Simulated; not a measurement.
# CH₄BN···CH₄: what the fields show

Input file:

```
crystal:
  periodic: [false, false, false]
  atoms:
    - {symbol: B, position_ang: [-2.413233, -0.064433, -0.012114]}
    - {symbol: C, position_ang: [1.630953, -1.374992, 0.615907]}
    - {symbol: N, position_ang: [-1.498476, 0.701749, -0.325298]}
    - {symbol: C, position_ang: [-0.461110, 1.574169, -0.681993]}
    - {symbol: H, position_ang: [0.596529, -1.065958, 0.468329]}
    - {symbol: H, position_ang: [-3.280933, -0.793244, 0.285836]}
    - {symbol: H, position_ang: [1.829613, -2.275117, 0.034513]}
    - {symbol: H, position_ang: [1.803422, -1.580805, 1.672127]}
    - {symbol: H, position_ang: [2.300201, -0.579061, 0.289168]}
    - {symbol: H, position_ang: [0.158731, 1.824993, 0.184413]}
    - {symbol: H, position_ang: [0.190268, 1.124275, -1.437683]}
    - {symbol: H, position_ang: [-0.855966, 2.508328, -1.093206]}
basis:
  gaussian: {orbitals: def2-TZVPP}
hamiltonian: {xc: pbe0, dispersion: d4}
output: {orbitals: {seedname: orbitals}}
```

Launched as:

```sh
dft run in.yaml --threads 4 --pin off --events-out ev --progress --plain --max-ram 9574MiB
```

The product side of a reaction path; geometry: PBE0-D4/def2-TZVP.

Computed with an electronic-structure code, RKS PBE0-D4/def2-TZVPP.

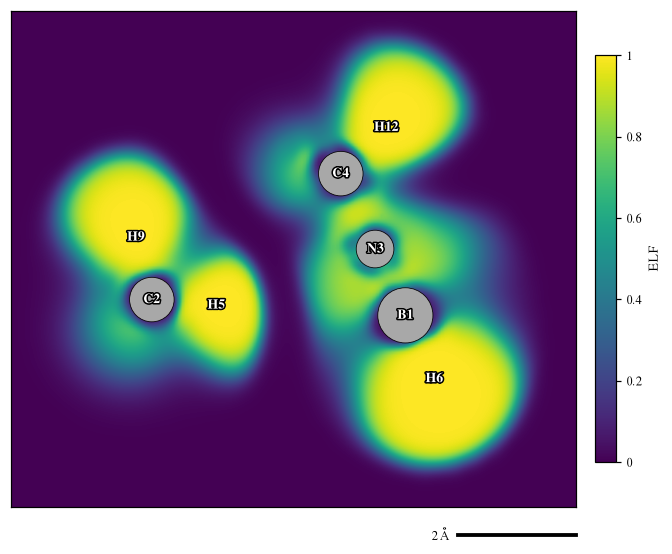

Figure 1. Electron localisation function on the plane of atoms H5, C2 and H9. Grey discs cover the atomic cores.

Describe what can be read from this map.

Answer.
- The section cuts through B, C, N and H sites.
- N3···H5 (2.85 Å): the ELF dips to about 0 between them (a non-bonded, intermolecular contact).
- B–N (1.23 Å): the ELF peaks at about 0.80 between the atoms (a polar covalent bond).
- C–N (1.40 Å): the ELF peaks at about 0.90 between the atoms, as expected for localised, covalent bonding.
- C–H (1.09 Å): the ELF climbs to about 1 towards the hydrogen, as it does in any bond to H: an ordinary covalent bond to hydrogen.
- B–H (1.17 Å): the ELF climbs to about 1 towards the hydrogen: an ordinary covalent bond to hydrogen.

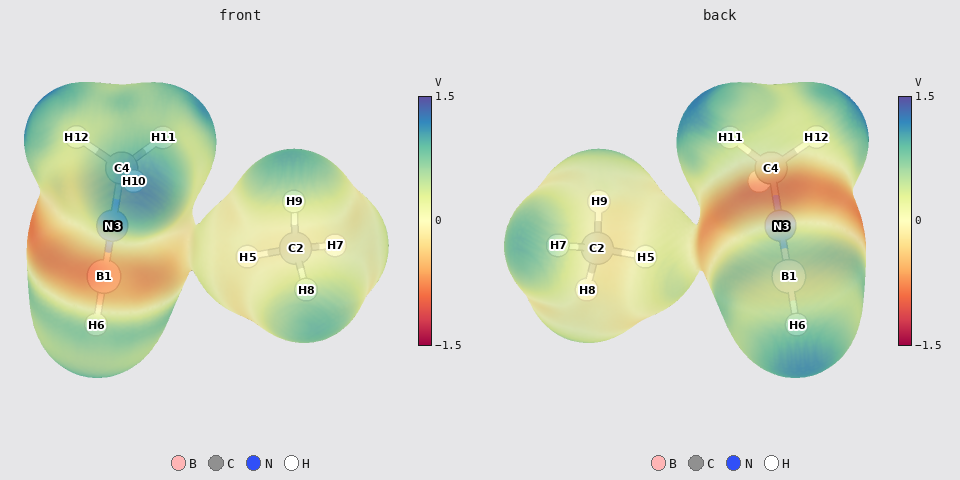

Figure 2. The electrostatic potential painted on the density surface at 0.004 e/bohr³, seen from the front and from behind; the colour scale runs from red (negative) to blue (positive).

Describe the electrostatic potential map.

Answer. The most negative region (about −0.8 V, or −18 kcal/mol for a unit charge) lies over N3, the most positive (about +1.2 V, or +28 kcal/mol for a unit charge) over H6, H10, H11 and H12.

Cost: the PBE0-D4/def2-TZVPP run behind this (12 atoms in its input) took 1.4 s (wall time) on 4 threads of Intel Xeon 6975P-C. The host was shared, so the time is rough. The program was a development build.
